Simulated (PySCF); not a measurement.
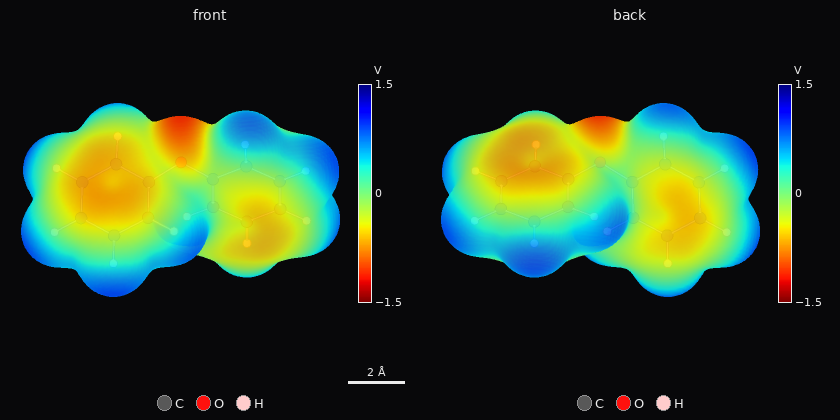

The picture shows: C12H10O. The molecular electrostatic potential painted on the density surface at 0.002 e/bohr³, seen from the front and from behind; red is negative and blue positive.

Geometry: PBE0-D3(BJ)/def2-SVP.

Level of theory: PySCF 2.14.0, PBE0/pcSseg-1, SCF density, gas phase, non-relativistic.

```xyz
23

C    -4.2220   -0.2139    0.2898
C    -3.1384   -0.8416    0.9037
C    -1.8563   -0.3076    0.8004
C    -1.6601    0.8650    0.0664
O    -0.4416    1.4719   -0.0266
C     0.6965    0.7383   -0.1900
C     1.8548    1.2185    0.4222
C     3.0601    0.5466    0.2370
C     3.1149   -0.6044   -0.5487
C     1.9517   -1.0753   -1.1572
C     0.7405   -0.4088   -0.9869
C    -2.7377    1.5018   -0.5493
C    -4.0159    0.9614   -0.4318
H    -5.2246   -0.6382    0.3767
H    -3.2911   -1.7575    1.4797
H    -1.0073   -0.7923    1.2867
H     1.7877    2.1200    1.0338
H     3.9654    0.9261    0.7166
H     4.0610   -1.1314   -0.6884
H     1.9848   -1.9710   -1.7822
H    -0.1692   -0.7704   -1.4702
H    -2.5517    2.4187   -1.1113
H    -4.8577    1.4630   -0.9147
```

**Which sites attract a positive test charge, and which a negative one?**

A positive charge is drawn to the negative regions and a negative charge to the positive ones. The most negative region (about −1.0 V) lies over O5, the most positive (about +0.9 V) over the H atoms. O5 is a likely acceptor of a hydrogen bond.

**How polar is the molecule by this calculation?**

Its dipole moment is 1.03 D.

The PBE0/pcSseg-1 NMR shielding run behind this (23 atoms in its input) took 40 s of wall time on 2 threads of Intel Xeon 6975P-C, with a peak memory of 2.1 GiB. The host was shared, so the time is rough.
